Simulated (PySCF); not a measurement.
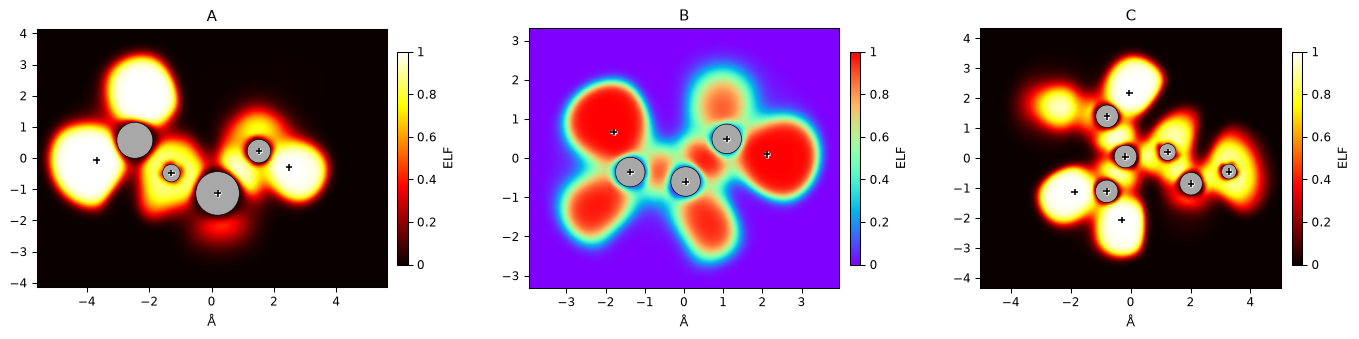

The electron localisation function of 3 systems, each on a plane through atoms (crosses mark nuclei in the plane; grey discs cover the cores).

Theory: PBE0/pcSseg-1, SCF density, gas phase, non-relativistic (PySCF 2.14.0).

System 1: CH$_{12}$OSi$_{4}$ (SMILES [SiH3]O[SiH2]C([SiH3])[SiH3]), the plane of atoms Si3, C4 and H12. Geometry: GFN2-xTB.

```xyz
18

Si    2.6026    0.3532   -0.5761
O     1.7381   -0.2316    0.6579
Si    0.4772   -0.4062    1.6595
C    -1.1574   -0.1824    0.7221
Si   -1.3389    1.5669    0.0007
Si   -1.4257   -1.5371   -0.5851
H     3.9365   -0.2100   -0.3792
H     2.6020    1.8138   -0.4938
H     1.9888   -0.1049   -1.8228
H     0.6376    0.6046    2.7085
H     0.6390   -1.7595    2.1922
H    -1.9509   -0.3019    1.4654
H    -0.3453    1.8152   -1.0469
H    -2.6810    1.7196   -0.5749
H    -1.1853    2.5731    1.0596
H    -1.3586   -2.8639    0.0397
H    -0.4272   -1.4562   -1.6528
H    -2.7602   -1.3865   -1.1801
```

System 2: C$_{6}$H$_{7}$F$_{3}$O (SMILES C=C(OC(F)(F)F)C1CC1), the plane of atoms C1, C2 and O3. Geometry: GFN2-xTB.

| atom | x (Å) | y (Å) | z (Å) |
| --- | --- | --- | --- |
| C | -0.3152 | -1.2531 | -0.6709 |
| C | -0.3347 | -0.1008 | -0.0223 |
| O | -1.5079 | 0.5228 | 0.4586 |
| C | -2.6847 | -0.0384 | 0.2839 |
| F | -3.6168 | 0.7397 | 0.8285 |
| F | -3.0352 | -0.2098 | -1.0032 |
| F | -2.8156 | -1.2488 | 0.8554 |
| C | 0.8237 | 0.7466 | 0.3224 |
| C | 2.1474 | 0.1261 | 0.6852 |
| C | 2.0027 | 0.8506 | -0.6093 |
| H | -1.1910 | -1.8310 | -0.8980 |
| H | 0.6207 | -1.6597 | -1.0045 |
| H | 0.5264 | 1.6395 | 0.8551 |
| H | 2.2154 | -0.9500 | 0.6698 |
| H | 2.7156 | 0.5877 | 1.4776 |
| H | 2.4713 | 1.8164 | -0.7181 |
| H | 1.9709 | 0.2744 | -1.5202 |

System 3: C$_{3}$H$_{6}$O, the plane of atoms C2, C3 and H9. Geometry: GFN2-xTB, MD frame at 250 fs, 300 K.

```xyz
10

C    -1.3885    0.2225   -0.1138
C     0.1159    0.3813   -0.2975
C     1.0801   -0.5965    0.1141
O     0.8298    0.5534    0.8797
H    -1.9523    1.0650   -0.5640
H    -1.6386    0.1026    0.9148
H    -1.7478   -0.6691   -0.5933
H     0.3591    1.0808   -1.1215
H     0.7852   -1.6054    0.4677
H     2.0462   -0.5392   -0.3640
```

Which map belongs to which system?

Panel A is system 1, CH$_{12}$OSi$_{4}$: the plane holds O, Si, C and H. Si–O (1.62 Å): the ELF peaks at about 0.85 between the atoms; a polar covalent bond. Panel B is system 3, C$_{3}$H$_{6}$O: the plane holds C and H. C–C (1.43 Å): the ELF peaks at about 0.90 between the atoms; a covalent bond. Panel C is system 2, C$_{6}$H$_{7}$F$_{3}$O: the plane holds C, O, F and H. C–O (1.32 Å): the ELF peaks at about 0.90 between the atoms: a shared but strongly polarised pair.

Timing: 3 timed runs behind this (PBE0/pcSseg-1 NMR shielding; inputs of 10 to 18 atoms) took 16 s to 2.1 min of wall time each, on one thread of Intel Xeon Platinum 8259CL (where recorded). Some hosts were shared with other jobs, which can slow a run.
